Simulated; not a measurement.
**CsI2: one candidate of a structure search**

Where does this trial cell of CsI2 go when cell and atoms are let free?

Computed with an electronic-structure code (DFT PBE, scalar-relativistic, plane waves, PAW, unless a step's input says otherwise).

### Step 1. Starting point

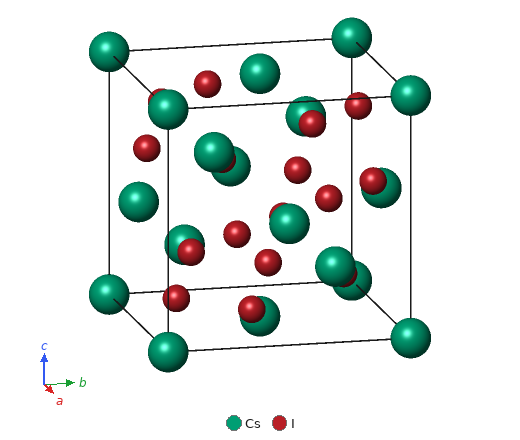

The starting structure, seen slightly off an axis (caesium teal, iodine red). Atoms on the faces are drawn again on the opposite ones. The cell drawn here is the conventional one.

As a file:

```
CELL_PARAMETERS angstrom
0.00000 5.25723 5.25723
5.25723 0.00000 5.25723
5.25723 5.25723 0.00000
ATOMIC_POSITIONS crystal
Cs 0.00000 0.00000 0.00000
Cs 0.25000 0.25000 0.25000
I 0.62500 0.62500 0.62500
I 0.12500 0.62500 0.62500
I 0.62500 0.62500 0.12500
I 0.62500 0.12500 0.62500
```

The cell is invented: species swapped into a database cell of NaAg2 (Fd-3m, No. 227), with Cs on the Na sites and I on the Ag sites. The dimensions are guesses.

### Step 2. A first look at the guess

Input file input.yaml:

```yaml
crystal:
  lattice:
    - [0.0, 5.25722981, 5.25722981]
    - [5.25722981, 0.0, 5.25722981]
    - [5.25722981, 5.25722981, 0.0]
  atoms:
    - { symbol: Cs, position: [0.0, 0.0, 0.0] }
    - { symbol: Cs, position: [0.25, 0.25, 0.25] }
    - { symbol: I, position: [0.625, 0.625, 0.625] }
    - { symbol: I, position: [0.125, 0.625, 0.625] }
    - { symbol: I, position: [0.625, 0.625, 0.125] }
    - { symbol: I, position: [0.625, 0.125, 0.625] }
basis:
  ecutwfc: 420
kpoints:
  mp_grid: { grid: [4, 4, 4] }
hamiltonian:
  xc: pbe
scf:
  occupations: { method: gaussian, width: 0.1 }
  lower_state_search: "off"
output:
  forces: true
  stress: true
  eigenvalues: true
```

Started as:

```sh
$ dft run input.yaml --threads 1 --pin off --max-ram 2560MiB --backend cpu --events-out ev --progress --plain --runs-dir out
```

Log, cut to the lines that bear on the results:

```text
Warning: RAYON_NUM_THREADS=1 ignored (pool sized by the plan → 1); use --threads N
[...]
Pseudopotentials: kind: paw
Pseudopotential: Cs, paw, valence charge 9, recommended cutoff 420 eV (normal), Cs.paw
Pseudopotential: I, paw, valence charge 17, recommended cutoff 420 eV (normal), I.paw
Functional definition: PBE
[...]
Crystal: 6 atoms, lattice volume = 290.604 Å³
Basis set: ecut = 420 eV, 5769 PW (Γ), exchange–correlation on 100×100×100 points (8 copies of the dense FFT grid, shifted against one another)
Bands: 52, of which v1, the nominal top of the filled ones, is band 43 counted from 1 (42 counted from 0)
Symmetry: 48 space group operations
Space group: Fd-3m (ITA 227), of the structure as read, at distance tolerance 6.6e-5 Å
k-points: 8 of 64
[...]
SCF iter   1: F=—  HF=-41397.660630 eV  |F-HF|=—  |Δ(HF+E_count)|=         —  Δρ=1.17e-3  dr2=1.31e-2  ethr=1.77e-3  ⟨swp⟩=9.9  Hψ=1855  notcnv=0  defer=5
[...]
SCF iter   6: F=-41397.656254 eV  HF=-41397.656254 eV  |F-HF|=2.38e-9  |Δ(HF+E_count)|=   2.75e-8  Δρ=1.26e-6  dr2=8.37e-9  ethr=1.16e-10  ⟨swp⟩=14.8  Hψ=2206  notcnv=0
[...]
SCF converged after 6 iterations
Free energy (F): -41397.656254 eV
[...]
E sigma→0 (E₀):  -41397.634925 eV
Entropy (-TS):   -0.042658 eV (-7.110 meV/atom)
Fermi energy:    4.964234 eV
[...]
--- Forces (eV/Å), atoms counted from 1 ---
  atom   1  Cs     0.00000000    -0.00000000     0.00000000
  atom   2  Cs    -0.00000000     0.00000000     0.00000000
  atom   3  I      0.00000000    -0.00000000     0.00000000
  atom   4  I      0.00000000    -0.00000000     0.00000000
  atom   5  I      0.00000000    -0.00000000     0.00000000
  atom   6  I      0.00000000    -0.00000000    -0.00000000
[...]
--- Stress (GPa, compression-positive) ---
        0.064214      -0.000000      -0.000000
       -0.000000       0.064214      -0.000000
       -0.000000       0.000000       0.064214
  P = ⅓ Tr σ = 0.0642 GPa (0.642 kbar)
--- Band table (eV; the first three rows and the last of 8) ---
[...]
```

It took 9.6 s on 1 thread of Intel Xeon Platinum 8259CL at 2.50GHz (Skylake/Cascade Lake), shared host; peak memory 0.58 GiB.

Read-out: pressure 0.1 GPa, largest force 0.00 eV/Å, gap on this mesh none (metal). The coarse relaxation is skipped.

### Step 3. Full relaxation

Changes to input.yaml since step 2:

```diff
@@ -15,3 +15,3 @@
 kpoints:
-  mp_grid: { grid: [4, 4, 4] }
+  mp_grid: { grid: [6, 6, 6] }
 hamiltonian:
@@ -20,3 +20,2 @@
   occupations: { method: gaussian, width: 0.1 }
-  lower_state_search: "off"
 output:
@@ -25 +24,6 @@
   eigenvalues: true
+relax:
+  adjacent_minimum: "off"
+  f_tol: 0.01
+  max_steps: 80
+  cell: { stress_tol: 0.05 }
```

Started as:

```sh
$ dft run input.yaml --threads 1 --pin off --max-ram 2560MiB --backend cpu --events-out ev --progress --plain --runs-dir out
```

Log:

```text
Warning: RAYON_NUM_THREADS=1 ignored (pool sized by the plan → 1); use --threads N
Engine: dft, x86_64-unknown-linux-gnu
[... 4 set-up lines as earlier in the session ...]
  parameter kappa = 0.804
  parameter beta = 0.06672455060314922
  exchange = pbe_x(kappa = kappa, mu = beta*pi^2/3)
  correlation = pbe_c(beta = beta)
Crystal: 6 atoms, lattice volume = 290.604 Å³
Basis set: ecut = 420 eV, 5769 PW (Γ), exchange–correlation on 100×100×100 points (8 copies of the dense FFT grid, shifted against one another)
Bands: 52, of which v1, the nominal top of the filled ones, is band 43 counted from 1 (42 counted from 0)
[... 2 set-up lines as earlier in the session ...]
k-points: 16 of 216
Non-local potential: Cs, projectors of the file, l = 0: 3, l = 1: 2, l = 2: 2, l = 3: 2
Non-local potential: I, projectors of the file, l = 0: 2, l = 1: 2, l = 2: 2, l = 3: 2
PAW form: soft (Blöchl's): semilocal exchange-correlation on the pseudo side does not see the compensation charge
PAW one-centre angular grid: Cs, 194 points (default); XC on 64 Gauss nodes
PAW one-centre angular grid: I, 590 points (default); XC on 64 Gauss nodes
Initial density: superposition of atomic densities (neutral atoms: chi_scale 0, normalization atom), corrected by the library's trained network
Initial wavefunctions: pseudopotential atomic-orbital guess
Functional: x = pbe(κ = 0.804, μ = 0.2195149727645171), c = pbe(β = 0.06672455060314922)
SCF iter   1: F=—  HF=-41397.602405 eV  |F-HF|=—  |Δ(HF+E_count)|=         —  Δρ=1.04e-3  dr2=1.15e-2  ethr=1.77e-3  ⟨swp⟩=9.8  Hψ=3695  notcnv=0  defer=15
preconditioner: auto → LDOS  [metal: Δε(μ)=0.023 eV  Ē_g=9.595 eV  σ=0.100 eV  W_gap=0.13  n_scr=58 (ndim 8)  ℏωp=14.1 eV  f_vac=0.069  D(μ)=8.26/eV (n_scr^D=58)  β→1.0]
SCF iter   2: F=—  HF=-41397.598709 eV  |F-HF|=—  |Δ(HF+E_count)|=   3.70e-3  Δρ=3.37e-4  dr2=3.95e-4  ethr=1.34e-5  ⟨swp⟩=2.3  Hψ=1357  notcnv=0  defer=23
SCF iter   3: F=—  HF=-41397.598827 eV  |F-HF|=—  |Δ(HF+E_count)|=   1.19e-4  Δρ=1.45e-4  dr2=8.58e-5  ethr=4.59e-7  ⟨swp⟩=2.1  Hψ=1497  notcnv=0  defer=23
SCF iter   4: F=—  HF=-41397.598780 eV  |F-HF|=—  |Δ(HF+E_count)|=   4.72e-5  Δρ=3.57e-5  dr2=8.08e-6  ethr=9.98e-8  ⟨swp⟩=2.1  Hψ=1234  notcnv=0  defer=23
SCF iter   5: F=—  HF=-41397.598779 eV  |F-HF|=—  |Δ(HF+E_count)|=   9.91e-7  Δρ=8.67e-6  dr2=5.40e-7  ethr=9.40e-9  ⟨swp⟩=2.9  Hψ=1210  notcnv=0  defer=23
SCF iter   6: F=-41397.598779 eV  HF=-41397.598779 eV  |F-HF|=4.82e-9  |Δ(HF+E_count)|=   8.47e-8  Δρ=1.34e-6  dr2=1.03e-8  ethr=1.16e-10  ⟨swp⟩=14.8  Hψ=4650  notcnv=0
SCF 1 converged in 6 iterations: F = -41397.598779 eV  dr2 = 1.03e-8
relax step   1: F+E_penalty+E_count = -41397.59877901 eV  Δ(F+E_penalty+E_count) = +0.000e0 eV  max|allowed force component| = 9.637e-19 eV/Å  Δτ_max = 0.0000 Å  P = +0.137 GPa  Ω = 290.604 Å³  (6 SCF iters, dr2 threshold 1.00e-7 eV, accepted)
Crystal: 6 atoms, lattice volume = 291.833 Å³
Initial density: handed on by an earlier stage of this run
Initial wavefunctions: those handed on with the density
iter 1 solved again at ethr=1.66e-7 eV; its pass at ethr=3.10e-3 eV (dr2=1.43e-4 eV) is discarded
SCF iter   1: F=—  HF=-41397.599686 eV  |F-HF|=—  |Δ(HF+E_count)|=         —  Δρ=9.76e-5  dr2=1.43e-4  ethr=1.66e-7  ⟨swp⟩=3.0  Hψ=3362  notcnv=0
preconditioner: auto → LDOS  [metal: Δε(μ)=0.024 eV  Ē_g=9.559 eV  σ=0.100 eV  W_gap=0.14  n_scr=58 (ndim 8)  ℏωp=14.1 eV  f_vac=0.070  D(μ)=8.40/eV (n_scr^D=58)  β→1.0]
SCF iter   2: F=—  HF=-41397.599619 eV  |F-HF|=—  |Δ(HF+E_count)|=   6.70e-5  Δρ=4.24e-5  dr2=7.52e-6  ethr=1.66e-7  ⟨swp⟩=2.0  Hψ=1144  notcnv=0
SCF iter   3: F=—  HF=-41397.599582 eV  |F-HF|=—  |Δ(HF+E_count)|=   3.69e-5  Δρ=1.75e-5  dr2=1.30e-6  ethr=8.75e-9  ⟨swp⟩=2.4  Hψ=1447  notcnv=0
SCF iter   4: F=—  HF=-41397.599582 eV  |F-HF|=—  |Δ(HF+E_count)|=   2.77e-7  Δρ=5.23e-6  dr2=1.48e-7  ethr=1.51e-9  ⟨swp⟩=2.1  Hψ=1226  notcnv=0
SCF iter   5: F=-41397.599582 eV  HF=-41397.599582 eV  |F-HF|=6.84e-9  |Δ(HF+E_count)|=   2.16e-8  Δρ=1.30e-6  dr2=8.40e-9  ethr=5.48e-11  ⟨swp⟩=9.2  Hψ=3914  notcnv=0
SCF 2 converged in 5 iterations: F = -41397.599582 eV  dr2 = 8.40e-9
relax step   2: F+E_penalty+E_count = -41397.59958210 eV  Δ(F+E_penalty+E_count) = -8.031e-4 eV  max|allowed force component| = 7.324e-18 eV/Å  Δτ_max = 0.0000 Å  P = +0.090 GPa  Ω = 291.833 Å³  energy of the carried Pulay correction = -6.961e-5 eV  (5 SCF iters, dr2 threshold 4.71e-8 eV, accepted)
Crystal: 6 atoms, lattice volume = 294.222 Å³
iter 1 solved again at ethr=6.02e-7 eV; its pass at ethr=3.10e-3 eV (dr2=5.18e-4 eV) is discarded
SCF iter   1: F=—  HF=-41397.600413 eV  |F-HF|=—  |Δ(HF+E_count)|=         —  Δρ=1.88e-4  dr2=5.32e-4  ethr=6.02e-7  ⟨swp⟩=3.0  Hψ=3480  notcnv=0
preconditioner: auto → LDOS  [metal: Δε(μ)=0.024 eV  Ē_g=9.549 eV  σ=0.100 eV  W_gap=0.13  n_scr=58 (ndim 8)  ℏωp=14.0 eV  f_vac=0.073  D(μ)=8.57/eV (n_scr^D=58)  β→1.0]
SCF iter   2: F=—  HF=-41397.600171 eV  |F-HF|=—  |Δ(HF+E_count)|=   2.42e-4  Δρ=8.16e-5  dr2=2.78e-5  ethr=6.02e-7  ⟨swp⟩=2.0  Hψ=1146  notcnv=0
SCF iter   3: F=—  HF=-41397.600170 eV  |F-HF|=—  |Δ(HF+E_count)|=   1.19e-6  Δρ=3.37e-5  dr2=4.90e-6  ethr=3.24e-8  ⟨swp⟩=2.9  Hψ=1689  notcnv=0
SCF iter   4: F=—  HF=-41397.600133 eV  |F-HF|=—  |Δ(HF+E_count)|=   3.70e-5  Δρ=1.04e-5  dr2=6.05e-7  ethr=5.70e-9  ⟨swp⟩=2.0  Hψ=1135  notcnv=0
SCF iter   5: F=—  HF=-41397.600133 eV  |F-HF|=—  |Δ(HF+E_count)|=   1.01e-7  Δρ=2.33e-6  dr2=2.87e-8  ethr=7.04e-10  ⟨swp⟩=2.1  Hψ=1204  notcnv=0
SCF iter   6: F=-41397.600133 eV  HF=-41397.600133 eV  |F-HF|=2.91e-11  |Δ(HF+E_count)|=   8.79e-9  Δρ=2.94e-7  dr2=3.32e-10  ethr=2.37e-11  ⟨swp⟩=9.2  Hψ=3867  notcnv=0
SCF 3 converged in 6 iterations: F = -41397.600133 eV  dr2 = 3.32e-10
relax step   3: F+E_penalty+E_count = -41397.60013302 eV  Δ(F+E_penalty+E_count) = -5.509e-4 eV  max|allowed force component| = 6.746e-18 eV/Å  Δτ_max = 0.0000 Å  P = +0.002 GPa  Ω = 294.222 Å³  energy of the carried Pulay correction = -2.039e-4 eV  (6 SCF iters, dr2 threshold 2.04e-8 eV, accepted)
Initial wavefunctions: pseudopotential atomic-orbital guess (no wavefunctions were taken with the density)
iter 1 solved again at ethr=3.60e-7 eV; its pass at ethr=3.10e-3 eV (dr2=3.10e-4 eV) is discarded
SCF iter   1: F=—  HF=-41397.591914 eV  |F-HF|=—  |Δ(HF+E_count)|=         —  Δρ=2.36e-4  dr2=4.40e-6  ethr=3.60e-7  ⟨swp⟩=3.6  Hψ=5914  notcnv=0
preconditioner: auto → LDOS  [metal: Δε(μ)=0.024 eV  Ē_g=9.543 eV  σ=0.100 eV  W_gap=0.13  n_scr=58 (ndim 8)  ℏωp=14.0 eV  f_vac=0.073  D(μ)=8.57/eV (n_scr^D=58)  β→1.0]
SCF iter   2: F=—  HF=-41397.600334 eV  |F-HF|=—  |Δ(HF+E_count)|=   8.42e-3  Δρ=1.23e-5  dr2=9.63e-7  ethr=5.11e-9  ⟨swp⟩=2.1  Hψ=1216  notcnv=0
SCF iter   3: F=—  HF=-41397.600332 eV  |F-HF|=—  |Δ(HF+E_count)|=   1.80e-6  Δρ=4.75e-6  dr2=7.22e-8  ethr=1.12e-9  ⟨swp⟩=2.1  Hψ=1188  notcnv=0
SCF iter   4: F=—  HF=-41397.600334 eV  |F-HF|=—  |Δ(HF+E_count)|=   2.05e-6  Δρ=1.22e-6  dr2=7.27e-9  ethr=8.40e-11  ⟨swp⟩=2.0  Hψ=1209  notcnv=0
SCF iter   5: F=—  HF=-41397.600334 eV  |F-HF|=—  |Δ(HF+E_count)|=   8.53e-9  Δρ=2.49e-7  dr2=1.63e-10  ethr=8.45e-12  ⟨swp⟩=2.0  Hψ=1199  notcnv=0
SCF iter   6: F=-41397.600334 eV  HF=-41397.600334 eV  |F-HF|=7.28e-12  |Δ(HF+E_count)|=  1.60e-10  Δρ=6.79e-8  dr2=1.59e-11  ethr=1.00e-12  ⟨swp⟩=9.4  Hψ=3913  notcnv=0
SCF 4 converged in 6 iterations: F = -41397.600334 eV  dr2 = 1.59e-11
relax step   4: F+E_penalty+E_count = -41397.60033413 eV  Δ(F+E_penalty+E_count) = -2.011e-4 eV  max|allowed force component| = 5.638e-18 eV/Å  Δτ_max = 0.0000 Å  P = +0.002 GPa  Ω = 294.222 Å³  stress off target by 2.00e-3 GPa  SCF on the basis re-selected at this cell (its energy is not comparable with the rows above)  (6 SCF iters)
basis re-selected at this cell: Δ(F+E_penalty+E_count) = -2.011e-4 eV, ΔP = -0.000 GPa vs the last step (what re-selecting the basis moved, of the pressure what is left beyond the Pulay correction that the steps carried, after the strain that the cell walked since its last selection, with what the two solves' SCF thresholds leave and, on support functions, any second-order correction that the steps lacked; it is no measure of the basis error at this ecutwfc). This SCF's stress stands 2.00e-3 GPa from its target on what of the cell is left free (relax.cell.stress_tol is 5.00e-2 GPa) and its largest allowed force component is 5.64e-18 eV/Å (relax.f_tol is 1.00e-2 eV/Å): within both
SCF converged after 6 iterations
Free energy (F): -41397.600334 eV
Harris-Foulkes:  -41397.600334 eV  (|F-HF|=7.28e-12)
Internal energy: -41397.557474 eV  (E = F + TS)
E sigma→0 (E₀):  -41397.578904 eV
Entropy (-TS):   -0.042860 eV (-7.143 meV/atom)
Fermi energy:    4.784964 eV
--- Per-component energies (eV) ---
  E_band       = -1690.689024
  E_kinetic    = 1037.519674
  E_local      = -9836.006050  (includes V_loc(G=0)·N_el)
  E_nonlocal   = -305.547556
  E_hartree    = 4940.371927
  E_xc         = -859.862889
  E_vxc        = -765.686478  (∫ρ·V_xc dr)
  E_paw        = -29394.917003  (= ΣΔE_a)
  E_vpaw       = -1701.712823  (= ΣTr[D̂ρ^β])
  E_aug_tail   = -0.000038  (compensation charges beyond the density's cutoff)
  E_ewald      = -6979.115538
  E_smearing   = -0.042860  (= −TS)
  E_closure    = 0.000000  (closes the sum)
  Σ components = -41397.600334   (vs F -41397.600334, Δ=0.00e0)
--- Forces (eV/Å), atoms counted from 1 ---
  atom   1  Cs     0.00000000     0.00000000     0.00000000
  atom   2  Cs    -0.00000000    -0.00000000    -0.00000000
  atom   3  I      0.00000000    -0.00000000    -0.00000000
  atom   4  I      0.00000000     0.00000000     0.00000000
  atom   5  I      0.00000000     0.00000000    -0.00000000
  atom   6  I      0.00000000    -0.00000000     0.00000000
  max |Σ_I F_I| component: 5.78e-19 eV/Å
--- Stress (GPa, compression-positive) ---
        0.001996      -0.000000      -0.000000
        0.000000       0.001996       0.000000
        0.000000       0.000000       0.001996
  P = ⅓ Tr σ = 0.0020 GPa (0.020 kbar)
--- Band table (eV; the first three rows and the last of 16) ---
  k-point 0: bands = ["-39.5997", "-39.5968", "-39.5968", "-39.5968", "-39.5688", "-39.5688", "-39.5683", "-39.5683", "-39.5683", "-39.5652", "-39.5652", "-39.5652", "-39.4802", "-39.4802", "-39.4802", "-39.4800", "-39.4800", "-39.4794", "-39.4794", "-39.4794", "-17.3664", "-17.3260", "-7.6477", "-6.7137", "-6.7137", "-6.7137", "-4.2282", "-4.2282", "-4.2282", "-4.0704", "-4.0704", "-4.0704", "0.7311", "1.9037", "1.9037", "1.9037", "2.3394", "2.3394", "4.3785", "4.3785", "4.3785", "5.0567", "5.0567", "5.0567", "6.8653", "8.7268", "8.7268", "8.7268", "9.9759", "9.9759", "9.9759", "10.0174"]
  k-point 1: bands = ["-39.5996", "-39.5970", "-39.5968", "-39.5968", "-39.5687", "-39.5687", "-39.5683", "-39.5682", "-39.5682", "-39.5654", "-39.5654", "-39.5652", "-39.4802", "-39.4802", "-39.4802", "-39.4800", "-39.4800", "-39.4794", "-39.4794", "-39.4794", "-17.3644", "-17.3279", "-7.6122", "-6.7734", "-6.7151", "-6.7151", "-4.2370", "-4.2370", "-4.2282", "-4.0620", "-4.0620", "-4.0572", "0.8701", "1.9206", "1.9716", "1.9716", "2.4022", "2.4022", "4.1804", "4.1804", "4.3816", "4.6399", "5.0092", "5.0092", "7.1580", "8.5711", "8.7595", "8.7595", "9.6953", "9.8182", "9.8182", "10.1809"]
  k-point 2: bands = ["-39.5992", "-39.5973", "-39.5968", "-39.5968", "-39.5686", "-39.5686", "-39.5683", "-39.5677", "-39.5677", "-39.5659", "-39.5659", "-39.5652", "-39.4802", "-39.4801", "-39.4801", "-39.4800", "-39.4800", "-39.4796", "-39.4796", "-39.4794", "-17.3595", "-17.3328", "-7.5236", "-6.9092", "-6.7180", "-6.7180", "-4.2530", "-4.2530", "-4.2089", "-4.0525", "-4.0465", "-4.0465", "1.1465", "2.0993", "2.0993", "2.1086", "2.6297", "2.6297", "3.6806", "3.6806", "3.7686", "4.3879", "4.9540", "4.9540", "7.7946", "8.1035", "8.8721", "8.8721", "9.5814", "9.5814", "9.6081", "10.1790"]
  k-point 15: bands = ["-39.5983", "-39.5983", "-39.5968", "-39.5968", "-39.5685", "-39.5685", "-39.5677", "-39.5677", "-39.5668", "-39.5668", "-39.5660", "-39.5660", "-39.4802", "-39.4802", "-39.4800", "-39.4800", "-39.4798", "-39.4798", "-39.4796", "-39.4796", "-17.3461", "-17.3461", "-7.2393", "-7.2393", "-6.7292", "-6.7292", "-4.2548", "-4.2548", "-4.1394", "-4.1394", "-4.0159", "-4.0159", "1.8812", "1.8812", "2.3870", "2.3870", "2.9620", "2.9620", "3.0643", "3.0643", "3.6978", "3.6978", "4.6197", "4.6197", "8.5013", "8.5013", "8.7155", "8.7155", "9.0085", "9.0085", "9.8507", "9.8507"]
--- Relaxed structure (3 steps of the walk, 3 accepted, 1 SCFs on fresh bases) ---
  F+E_penalty+E_count = -41397.60033413 eV   max|allowed force component| = 5.638e-18 eV/Å   (the final SCF, on the basis selected at the relaxed cell)
  cell:  # Å, volume = 294.2217 Å³
    - [3.439376122204523e-34, 5.278958225633307, 5.278958225633307]
    - [5.278958225633307, 1.5126885722658783e-33, 5.278958225633307]
    - [5.278958225633307, 5.278958225633307, 2.015856560514318e-33]
  atoms:
    - { symbol: Cs, position: [-2.5805933209319395e-35, 6.062724789102581e-35, 1.7410657340853198e-35] }
    - { symbol: Cs, position: [0.25, 0.25, 0.25] }
    - { symbol: I, position: [0.625, 0.625, 0.625] }
    - { symbol: I, position: [0.12499999999999989, 0.625, 0.625] }
    - { symbol: I, position: [0.625, 0.625, 0.12499999999999989] }
    - { symbol: I, position: [0.625, 0.12499999999999989, 0.625] }
```

Wall time 71 s (1 thread of Intel Xeon Platinum 8259CL at 2.50GHz (Skylake/Cascade Lake), shared host); peak memory 0.66 GiB.

Relaxation path:

| step | energy from step 1 (eV/cell) | largest force component (eV/Å) | pressure (GPa) | volume (Å³) |
| --- | --- | --- | --- | --- |
| 1 | 0.0000 | 0.0000 | 0.14 | 290.60 |
| 2 | -0.0008 | 0.0000 | 0.09 | 291.83 |
| 3 | -0.0014 | 0.0000 | 0.00 | 294.22 |
| 4 | -0.0016 | 0.0000 | 0.00 | 294.22 |

Step 1 is the start. Step 4 repeats the geometry before it on a plane-wave basis chosen anew for that cell, so its energy need not be comparable with the rows above.

Lengths and angles in the start's conventional setting:

|  | before | after | change |
| --- | --- | --- | --- |
| a (Å) | 10.514 | 10.558 | +0.4 % |
| b (Å) | 10.514 | 10.558 | +0.4 % |
| c (Å) | 10.514 | 10.558 | +0.4 % |
| volume (Å³/atom) | 48.43 | 49.04 | +1.2 % |
| shortest distance (Å) | 3.717 | 3.733 | +0.4 % |
| space group (0.01 Å) | Fd-3m | Fd-3m | same |

Forces and stress were held to the start's 48 operations: a distortion of lower symmetry was not tested.

### Step 4. Outcome

| quantity | value |
| --- | --- |
| symmetry at the end (tolerance 0.05 Å) | space group Fd-3m (No. 227) |
| conventional cell | a = 10.558 Å, b = 10.558 Å, c = 10.558 Å, α = 90.00°, β = 90.00°, γ = 90.00° |
| volume | 49.04 Å³/atom |
| energy over the elements | -0.74 eV/atom |
| gap on the mesh | none (metal) |

In words: The space group Fd-3m (No. 227) is kept, and the volume per atom grows by 1.2 % from the first guess. A negative formation energy is needed for stability but isn't enough; other structures and compounds were not set against it here. No finished test with a distortion of lower symmetry is shown, so the end may be a saddle point. The runs treat I without spin-orbit coupling. The final runs have no spin polarisation, so a magnetic state may lie lower.
